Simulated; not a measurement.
# Superlattices: ZnCdTeSe by DFT and G0W0, part 3 of 4

How does the period move the gap in ZnCdTeSe, and do the levels of theory agree on it?

LDA, HSE06 and G0W0, plane waves, PAW. Known limits of the many-body steps: not at the basis limit; mesh may overstate the screening; no spin-orbit coupling; coarse k mesh.

So far. Step 9 (ZnCdTeSe, (CdSe)2(ZnTe)2 along [001]: LDA+SOC): The gap stands −0.18 eV against LDA. Step 10 (ZnCdTeSe, (CdSe)3(ZnTe)3 along [001]: LDA): The gap is direct, at Γ.

The structure was built from a prototype and need not be the compound's stable phase.

### 11. ZnCdTeSe, (CdSe)3(ZnTe)3 along [001]: G0W0

This step: G0W0 on LDA, plane waves, PAW.

Contents of input.yaml:

```yaml
crystal:
  lattice:
    - [4.2492964036, 0.0, 0.0]
    - [0.0, 4.236069047, 0.0]
    - [0.0, 0.0, 17.9959569019]
  atoms:
    - { symbol: Cd, position: [0.0, 0.0, 0.0467697432] }
    - { symbol: Se, position: [0.5, 0.0, 0.1303222771] }
    - { symbol: Cd, position: [0.5, 0.5, 0.2144357046] }
    - { symbol: Se, position: [0.0, 0.5, 0.2976188101] }
    - { symbol: Cd, position: [0.0, 0.0, 0.3815426286] }
    - { symbol: Se, position: [0.5, 0.0, 0.4653665666] }
    - { symbol: Zn, position: [0.5, 0.5, 0.5355704829] }
    - { symbol: Te, position: [0.0, 0.5, 0.6180159297] }
    - { symbol: Zn, position: [0.0, 0.0, 0.7010753836] }
    - { symbol: Te, position: [0.5, 0.0, 0.7839960361] }
    - { symbol: Zn, position: [0.5, 0.5, 0.8674105993] }
    - { symbol: Te, position: [0.0, 0.5, 0.9496250356] }
kpoints:
  mp_grid: { grid: [4, 4, 2] }
hamiltonian:
  xc: lda
scf:
  occupations: { method: fixed }
gw:
  n_empty_bands: 966
  ecut_chi: 120.0
  qp_bands: [v4, c4]
  qp_kpoints: band_edges
  screening: { model: contour_deformation }
```

Command:

```sh
> dft run input.yaml --threads 3 --pin off --max-ram 92160MiB --backend cuda --events-out ev --progress --plain --runs-dir out --devices 1 --max-vram 13GiB
```

Numbers of over 12 decimals in the logs are rounded to 6 here.

Log:

```text
GPUs: using 1 of 1 available (devices: 1).
[...]
GPU FFT provider: cuFFT
GPU libraries: cuBLAS 13.8.2, cuFFT 12.4.0, cuSOLVER 12.3.4
Crystal: 12 atoms, lattice volume = 323.933 Å³
Basis set: ecut = 420 eV, 6269 PW (Γ)
Bands: 116, of which v1, the nominal top of the filled ones, is band 96 counted from 1 (95 counted from 0)
Symmetry: 4 space group operations
[...]
k-points: 18 of 32
[...]
0   100     10.0871    -8.1559    -3.8120   -12.3085  0.7539    10.4412    10.4277  root
[...]
17    97     10.3993    -7.0879    -3.7301   -11.0581  0.7603    10.6446    10.6393  root
    17    98     10.4176    -6.9845    -3.7195   -10.9336  0.7603    10.6519    10.6471  root
    17    99     10.4584    -8.8999    -3.8932   -13.1635  0.7519    10.8457    10.8288  root
    17   100     10.5374    -6.9940    -3.7969   -11.0777  0.7621    10.8324    10.8242  root
[key lines of the parts left out:]
SCF converged after 9 iterations
Free energy (F): -70729.270228 eV
Fermi energy:    7.779618 eV
```

Elapsed: 3.4 min, on 1 × NVIDIA H100 80GB HBM3 (shared by 6 runs) with 3 threads of AMD EPYC 7R13 (Zen 3), shared host; peak memory 6.8 GiB.

Numbers from this step:

* bands summed: 1062
* RPA ε∞ on this mesh (eigenvalues): 14.11, 19.85, 25.78
* plane waves in the screening matrix: 949
* G0W0 gap on the mesh: 1.334 eV
* k of the valence top: 0, 0, 0
* k of the conduction bottom: 0, 0, 0
* starting gap on the mesh: 0.5056 eV
* least direct G0W0 gap on the computed points: 1.334 eV

The gap on the mesh goes from 0.51 eV to 1.33 eV, a correction of +0.83 eV. Between the two edge states, bare exchange in place of the xc potential would open the gap by 5.86 eV, and correlation takes back 5.03 eV.

### 12. ZnCdTeSe, (CdSe)3(ZnTe)3 along [001]: HSE06

This step: DFT, HSE06, plane waves, PAW.

Changes to input.yaml since step 11:

```diff
@@ -20,11 +20,19 @@
   mp_grid: { grid: [4, 4, 2] }
+  band_path:
+    path:
+      - [0.0, 0.0, 0.0]
+      - [0.5, 0.0, 0.0]
+      - [0.5, 0.5, 0.0]
+      - [0.0, 0.5, 0.0]
+      - [0.0, 0.0, 0.5]
+      - [0.5, 0.0, 0.5]
+      - [0.5, 0.5, 0.5]
+      - [0.0, 0.5, 0.5]
+    npoints: 1
 hamiltonian:
-  xc: lda
+  xc: hse06
 scf:
   occupations: { method: fixed }
-gw:
-  n_empty_bands: 966
-  ecut_chi: 120.0
-  qp_bands: [v4, c4]
-  qp_kpoints: band_edges
-  screening: { model: contour_deformation }
+  n_extra_bands: 8
+output:
+  eigenvalues: true
```

Log:

```text
[...]
GPUs: using 1 of 1 available (devices: 1).
[...]
GPU FFT provider: cuFFT
GPU libraries: cuBLAS 13.8.2, cuFFT 12.4.0, cuSOLVER 12.3.4
Crystal: 12 atoms, lattice volume = 323.933 Å³
Basis set: ecut = 420 eV, 6269 PW (Γ)
Bands: 104, of which v1, the nominal top of the filled ones, is band 96 counted from 1 (95 counted from 0)
Symmetry: 4 space group operations
[...]
k-points: 18 of 32
[...]
Fermi energy:    7.593780 eV
[...]
--- Band table (eV; the first three rows and the last of 18) ---
  k-point 0: bands = [... 92 lower, 6.7103, 7.3138, 7.4498, 7.5938, 9.2358, 10.6323, 10.7865, 10.8651, ... 4 higher]
  k-point 1: bands = [... 92 lower, 6.9030, 6.9206, 7.3779, 7.5511, 9.7177, 10.2235, 10.7073, 10.7969, ... 4 higher]
  k-point 2: bands = [... 92 lower, 6.6813, 6.7418, 6.9154, 7.2464, 10.4247, 10.6708, 11.1765, 11.3459, ... 4 higher]
  k-point 17: bands = [... 92 lower, 4.9715, 4.9815, 5.0246, 5.1317, 11.0730, 11.0920, 11.2307, 11.2413, ... 4 higher]
[key lines of the parts left out:]
Free energy (F): -72103.510920 eV
```

It took 1.9 min on 1 × NVIDIA H100 80GB HBM3 (shared by 6 runs) with 3 threads; peak memory 2.3 GiB; 3.1 min of CPU time.

Numbers from this step:

* gap: 1.642 eV
* valence top at: Γ
* conduction bottom at: Γ
* least direct gap: 1.642 eV

The gap stands +1.13 eV against LDA.

### 13. ZnCdTeSe, (CdSe)3(ZnTe)3 along [001]: LDA+SOC

This step: DFT, LDA with spin-orbit coupling, plane waves, PAW.

Changes to input.yaml since step 12:

```diff
@@ -19,3 +19,3 @@
 kpoints:
-  mp_grid: { grid: [4, 4, 2] }
+  mp_grid: { grid: [6, 6, 2] }
   band_path:
@@ -32,6 +32,9 @@
 hamiltonian:
-  xc: hse06
+  xc: lda
 scf:
-  occupations: { method: fixed }
-  n_extra_bands: 8
+  occupations: { method: fermi_dirac, width: 0.02 }
+  n_extra_bands: 16
+magnetization:
+  noncollinear: true
+  spin_orbit: true
 output:
```

Log:

```text
[...]
GPUs: using 1 of 1 available (devices: 1).
[...]
GPU FFT provider: cuFFT
GPU libraries: cuBLAS 13.8.2, cuFFT 12.4.0, cuSOLVER 12.3.4
Crystal: 12 atoms, lattice volume = 323.933 Å³
Basis set: ecut = 420 eV, 6269 PW (Γ)
Bands: 208, of which v1, the nominal top of the filled ones, is band 192 counted from 1 (191 counted from 0)
[...]
k-point 0: bands = [... 188 lower, 7.7809, 7.7809, 7.9687, 7.9687, 8.2910, 8.2910, 9.8841, 9.8841, ... 12 higher]
  k-point 1: bands = [... 188 lower, 7.4421, 7.4421, 7.9020, 7.9020, 9.0292, 9.0292, 9.3078, 9.3078, ... 12 higher]
  k-point 2: bands = [... 188 lower, 7.2223, 7.2841, 7.6699, 7.6877, 9.3061, 9.3074, 9.9759, 10.0192, ... 12 higher]
  k-point 31: bands = [... 188 lower, 5.4647, 5.4647, 5.5403, 5.5403, 10.3897, 10.3897, 10.4104, 10.4104, ... 12 higher]
[key lines of the parts left out:]
SCF converged after 11 iterations
Magnetization: |M| = 0.0000 μB,  M = (+0.0000, +0.0000, +0.0000) μB
Free energy (F): -70745.658918 eV
Fermi energy:    8.130194 eV
```

Elapsed: 21 s, on 1 × NVIDIA H100 80GB HBM3 (shared by 6 runs) with 3 threads; peak memory 1.5 GiB.

This step gave:

| Item | Value |
| --- | --- |
| gap | 0.3222 eV |
| valence top at | Γ |
| conduction bottom at | Γ |
| least direct gap | 0.3222 eV |

The gap stands −0.19 eV against LDA.

### 14. ZnCdTeSe, (CdSe)4(ZnTe)4 along [001]: LDA

This step: DFT, LDA, plane waves, PAW.

Contents of input.yaml:

```yaml
crystal:
  lattice:
    - [4.2477516389, 0.0, 0.0]
    - [0.0, 4.2384241086, 0.0]
    - [0.0, 0.0, 23.9974504497]
  atoms:
    - { symbol: Cd, position: [0.0, 0.0, 0.0346465695] }
    - { symbol: Se, position: [0.5, 0.0, 0.097386858] }
    - { symbol: Cd, position: [0.5, 0.5, 0.1604098875] }
    - { symbol: Se, position: [0.0, 0.5, 0.2228865684] }
    - { symbol: Cd, position: [0.0, 0.0, 0.2857756091] }
    - { symbol: Se, position: [0.5, 0.0, 0.3482697111] }
    - { symbol: Cd, position: [0.5, 0.5, 0.4111120699] }
    - { symbol: Se, position: [0.0, 0.5, 0.4740668604] }
    - { symbol: Zn, position: [0.0, 0.0, 0.5266492238] }
    - { symbol: Te, position: [0.5, 0.0, 0.5885479153] }
    - { symbol: Zn, position: [0.5, 0.5, 0.6507445728] }
    - { symbol: Te, position: [0.0, 0.5, 0.7129711919] }
    - { symbol: Zn, position: [0.0, 0.0, 0.7754138374] }
    - { symbol: Te, position: [0.5, 0.0, 0.8376144462] }
    - { symbol: Zn, position: [0.5, 0.5, 0.9001038283] }
    - { symbol: Te, position: [0.0, 0.5, 0.9618497267] }
kpoints:
  mp_grid: { grid: [6, 6, 2] }
  band_path:
    path:
      - [[0.0, 0.0, 0.0], [0.5, 0.0, 0.0], [0.5, 0.5, 0.0], [0.0, 0.5, 0.0], [0.0, 0.0, 0.0], [0.0, 0.0, 0.5], [0.5, 0.0, 0.5], [0.5, 0.5, 0.5], [0.0, 0.5, 0.5], [0.0, 0.0, 0.5]]
      - [[0.5, 0.0, 0.0], [0.5, 0.0, 0.5]]
      - [[0.0, 0.5, 0.0], [0.0, 0.5, 0.5]]
      - [[0.5, 0.5, 0.0], [0.5, 0.5, 0.5]]
    npoints: 10
hamiltonian:
  xc: lda
scf:
  occupations: { method: fermi_dirac, width: 0.02 }
  n_extra_bands: 9
output:
  eigenvalues: true
  write_density: true
  write_potential: true
  elf: true
  volumetric_format: npy
```

Log:

```text
[...]
GPUs: using 1 of 1 available (devices: 1).
[...]
GPU FFT provider: cuFFT
GPU libraries: cuBLAS 13.8.2, cuFFT 12.4.0, cuSOLVER 12.3.4
Crystal: 16 atoms, lattice volume = 432.045 Å³
Basis set: ecut = 420 eV, 8401 PW (Γ)
Bands: 137, of which v1, the nominal top of the filled ones, is band 128 counted from 1 (127 counted from 0)
Symmetry: 4 space group operations
[...]
k-points: 32 of 72
[...]
--- Band table (eV; the first three rows and the last of 32) ---
  k-point 0: bands = [... 124 lower, 7.2182, 7.5269, 7.6675, 7.7757, 8.2539, 9.5935, 9.7720, 9.9617, ... 5 higher]
  k-point 1: bands = [... 124 lower, 7.3064, 7.3114, 7.6396, 7.7602, 8.6804, 9.0718, 9.9296, 9.9548, ... 5 higher]
  k-point 2: bands = [... 124 lower, 7.1525, 7.2070, 7.4025, 7.5843, 9.1694, 9.6465, 10.0699, 10.2140, ... 5 higher]
  k-point 31: bands = [... 124 lower, 5.3670, 5.3734, 5.3789, 5.4457, 10.2257, 10.2344, 10.2948, 10.3563, ... 5 higher]
[key lines of the parts left out:]
SCF converged after 9 iterations
Free energy (F): -94305.889403 eV
Fermi energy:    8.019623 eV
```

Wall time 18 s (1 × NVIDIA H100 80GB HBM3 (shared by 6 runs) with 3 threads); peak memory 1.7 GiB.

Numbers from this step:

```yaml
gap: 0.4782 eV
valence_top_at: Γ
conduction_bottom_at: Γ
least_direct_gap: 0.4782 eV
```

The gap is direct, at Γ.

The cell holds 16 atoms: 4 Cd, 4 Se, 4 Zn and 4 Te. Its edges and angles: a = 4.248 Å, b = 4.238 Å, c = 23.997 Å, α = 90.0°, β = 90.0°, γ = 90.0°. It derives from CdSe. Regions: CdSe, 8 atoms (4 Cd and 4 Se); ZnTe, 8 atoms (4 Zn and 4 Te). The structure's axis is c.

The structure was relaxed with LDA.

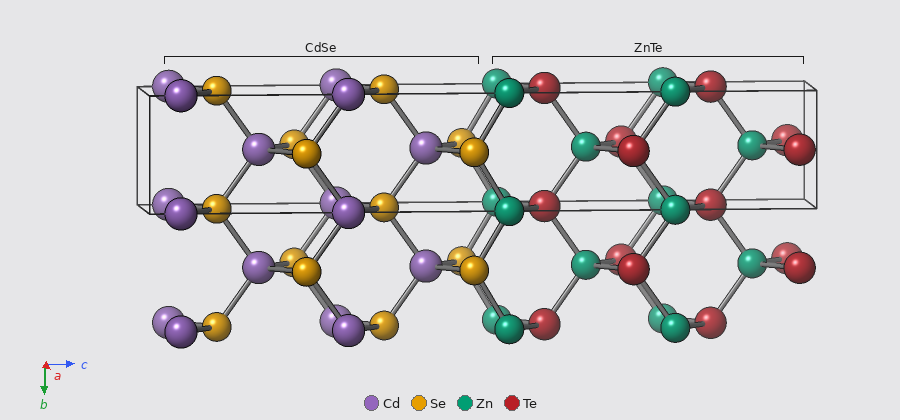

The cell of this member (cadmium purple, selenium orange, zinc teal, tellurium red). 1×2×1 cells are drawn. Some periodic images of atoms are drawn too.

### 15. ZnCdTeSe, (CdSe)4(ZnTe)4 along [001]: G0W0

This step: G0W0 on LDA, plane waves, PAW.

input.yaml, the sections that differ from step 14:

```yaml
kpoints:
  mp_grid: { grid: [4, 4, 2] }
scf:
  occupations: { method: fixed }
gw:
  n_empty_bands: 1289
  ecut_chi: 120.0
  qp_bands: [v4, c4]
  qp_kpoints: band_edges
  screening: { model: contour_deformation }
# crystal, hamiltonian: as in step 14
# output: removed
```

Log:

```text
GPUs: using 1 of 1 available (devices: 1).
[...]
GPU FFT provider: cuFFT
GPU libraries: cuBLAS 13.8.2, cuFFT 12.4.0, cuSOLVER 12.3.4
Crystal: 16 atoms, lattice volume = 432.045 Å³
Basis set: ecut = 420 eV, 8401 PW (Γ)
Bands: 154, of which v1, the nominal top of the filled ones, is band 128 counted from 1 (127 counted from 0)
Symmetry: 4 space group operations
[...]
k-points: 18 of 32
[...]
17   127      5.3840   -16.6517     2.0963   -14.1104  0.7213     4.8892     4.9390  root ?
[...]
17   129     10.2260    -7.0048    -3.6748   -10.9228  0.7680    10.4748    10.4692  root
    17   130     10.2338    -7.0435    -3.6675   -10.9465  0.7674    10.4745    10.4693  root
    17   131     10.2957    -8.8227    -3.8077   -12.9934  0.7594    10.6771    10.6587  root
    17   132     10.3569    -8.7073    -3.8222   -12.8910  0.7590    10.7366    10.7185  root
[key lines of the parts left out:]
SCF converged after 9 iterations
Free energy (F): -94305.706537 eV
Fermi energy:    7.784656 eV
```

It took 7.5 min on 1 × NVIDIA H100 80GB HBM3 (shared by 6 runs) with 3 threads; peak memory 11 GiB; 12 min of CPU time.

Numbers from this step:

| Item | Value |
| --- | --- |
| bands summed | 1417 |
| RPA ε∞ on this mesh (eigenvalues) | 13.14, 18.40, 22.67 |
| plane waves in the screening matrix | 1303 |
| G0W0 gap on the mesh | 1.284 eV |
| k of the valence top | 0, 0, 0 |
| k of the conduction bottom | 0, 0, 0 |
| starting gap on the mesh | 0.4735 eV |
| least direct G0W0 gap on the computed points | 1.284 eV |

The gap on the mesh goes from 0.47 eV to 1.28 eV, a correction of +0.81 eV. Between the two edge states, bare exchange in place of the xc potential would open the gap by 5.55 eV, and correlation takes back 4.74 eV.

### 16. ZnCdTeSe, (CdSe)4(ZnTe)4 along [001]: HSE06

This step: DFT, HSE06, plane waves, PAW.

Changes to input.yaml since step 15:

```diff
@@ -23,12 +23,20 @@
 kpoints:
-  mp_grid: { grid: [4, 4, 2] }
+  mp_grid: { grid: [4, 4, 1] }
+  band_path:
+    path:
+      - [0.0, 0.0, 0.0]
+      - [0.5, 0.0, 0.0]
+      - [0.5, 0.5, 0.0]
+      - [0.0, 0.5, 0.0]
+      - [0.0, 0.0, 0.5]
+      - [0.5, 0.0, 0.5]
+      - [0.5, 0.5, 0.5]
+      - [0.0, 0.5, 0.5]
+    npoints: 1
 hamiltonian:
-  xc: lda
+  xc: hse06
 scf:
   occupations: { method: fixed }
-gw:
-  n_empty_bands: 1289
-  ecut_chi: 120.0
-  qp_bands: [v4, c4]
-  qp_kpoints: band_edges
-  screening: { model: contour_deformation }
+  n_extra_bands: 9
+output:
+  eigenvalues: true
```

Log:

```text
[...]
GPUs: using 1 of 1 available (devices: 1).
[...]
GPU FFT provider: cuFFT
GPU libraries: cuBLAS 13.8.2, cuFFT 12.4.0, cuSOLVER 12.3.4
Crystal: 16 atoms, lattice volume = 432.045 Å³
Basis set: ecut = 420 eV, 8401 PW (Γ)
Bands: 137, of which v1, the nominal top of the filled ones, is band 128 counted from 1 (127 counted from 0)
Symmetry: 4 space group operations
[...]
k-points: 9 of 16
[...]
Fermi energy:    7.611098 eV
[...]
--- Band table (eV; the first three rows and the last of 9) ---
  k-point 0: bands = [... 124 lower, 7.0149, 7.3343, 7.4888, 7.6111, 9.1714, 10.4008, 10.6055, 10.7181, ... 5 higher]
  k-point 1: bands = [... 124 lower, 6.8596, 6.9005, 6.9772, 7.2855, 10.3285, 10.5358, 11.1465, 11.2635, ... 5 higher]
  k-point 2: bands = [... 124 lower, 6.5645, 6.5833, 6.6015, 6.6475, 10.3898, 10.4259, 11.1802, 11.2174, ... 5 higher]
  k-point 8: bands = [... 124 lower, 5.0802, 5.0832, 5.0862, 5.1634, 10.7460, 10.7502, 11.0193, 11.0766, ... 5 higher]
[key lines of the parts left out:]
Free energy (F): -96138.020432 eV
```

The job ended after 2.7 min (1 × NVIDIA H100 80GB HBM3 (shared by 6 runs) with 3 threads; peak memory 2.3 GiB).

Numbers from this step:

```
gap                  : 1.560 eV
valence top at       : Γ
conduction bottom at : Γ
least direct gap     : 1.560 eV
```

The gap stands +1.08 eV against LDA.

### 17. ZnCdTeSe, (CdSe)4(ZnTe)4 along [001]: LDA+SOC

This step: DFT, LDA with spin-orbit coupling, plane waves, PAW.

Changes to input.yaml since step 16:

```diff
@@ -23,3 +23,3 @@
 kpoints:
-  mp_grid: { grid: [4, 4, 1] }
+  mp_grid: { grid: [6, 6, 2] }
   band_path:
@@ -36,6 +36,9 @@
 hamiltonian:
-  xc: hse06
+  xc: lda
 scf:
-  occupations: { method: fixed }
-  n_extra_bands: 9
+  occupations: { method: fermi_dirac, width: 0.02 }
+  n_extra_bands: 18
+magnetization:
+  noncollinear: true
+  spin_orbit: true
 output:
```

Log:

```text
[...]
GPUs: using 1 of 1 available (devices: 1).
[...]
GPU FFT provider: cuFFT
GPU libraries: cuBLAS 13.8.2, cuFFT 12.4.0, cuSOLVER 12.3.4
Crystal: 16 atoms, lattice volume = 432.045 Å³
Basis set: ecut = 420 eV, 8401 PW (Γ)
Bands: 274, of which v1, the nominal top of the filled ones, is band 256 counted from 1 (255 counted from 0)
[...]
k-point 0: bands = [... 252 lower, 7.7947, 7.7947, 7.9867, 7.9867, 8.2667, 8.2667, 9.6101, 9.6101, ... 14 higher]
  k-point 1: bands = [... 252 lower, 7.5587, 7.5587, 7.9646, 7.9646, 8.7290, 8.7290, 9.0794, 9.0794, ... 14 higher]
  k-point 2: bands = [... 252 lower, 7.4246, 7.4448, 7.7307, 7.7388, 9.1759, 9.1864, 9.6401, 9.6646, ... 14 higher]
  k-point 31: bands = [... 252 lower, 5.5362, 5.5362, 5.5653, 5.5653, 10.2205, 10.2205, 10.2296, 10.2296, ... 14 higher]
[key lines of the parts left out:]
SCF converged after 11 iterations
Magnetization: |M| = 0.0000 μB,  M = (+0.0000, +0.0000, +0.0000) μB
Free energy (F): -94327.554912 eV
Fermi energy:    8.129547 eV
```

Wall time 37 s (1 × NVIDIA H100 80GB HBM3 (shared by 6 runs) with 3 threads); peak memory 1.8 GiB; 72 s of CPU time.

This step gave:

* gap: 0.2800 eV
* valence top at: Γ
* conduction bottom at: Γ
* least direct gap: 0.2800 eV

The gap stands −0.20 eV against LDA.

(Continued in part 4 of 4.)

[Paths, hosts, dates, memory and timing lines, banners, echoed tables and standing remarks are left out of the program output.]

[Logs are printed without paths, hosts, clocks, repeated set-up lines and the standing remarks that a program may print on its own settings, such as how far it seeks lower states.]

[Runs of the session that timed out or met a known fault of the program may be left out.]

[Cells called generated may have been cut or substituted from an entry of the Crystallography Open Database or the Materials Project.]

[Hosts, paths, dates, database ids (printed as entryN), source tags and the programs' standing remarks are cut or masked in the printed files.]
